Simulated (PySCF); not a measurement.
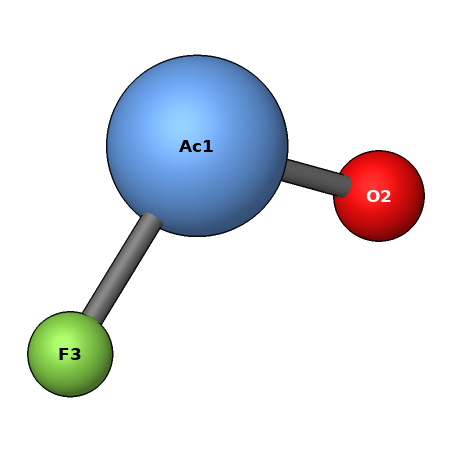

The questions are on atomic polar tensor charges. The species is neutral and a spin singlet. The computed structure is the end point of a PBE0/RSC97/def2-SVP with core potentials optimisation. Method: RKS-based PBE0, Ac Stuttgart RSC 1997 with ECP60, O def2-SVP, F def2-SVP; scalar-relativistic core potentials; density fitting (PySCF 2.14.0).

List the atomic polar tensor charges.

```json
{"atom": "Ac1", "value (e)": "1.90"}
{"atom": "O2", "value (e)": "−1.11"}
{"atom": "F3", "value (e)": "−0.79"}
```

The search tried a few shapes and spins; others may lie lower.

Run time: the PySCF run behind this (3 atoms in its input) took 48 s of wall time on 4 threads (processor not recorded).
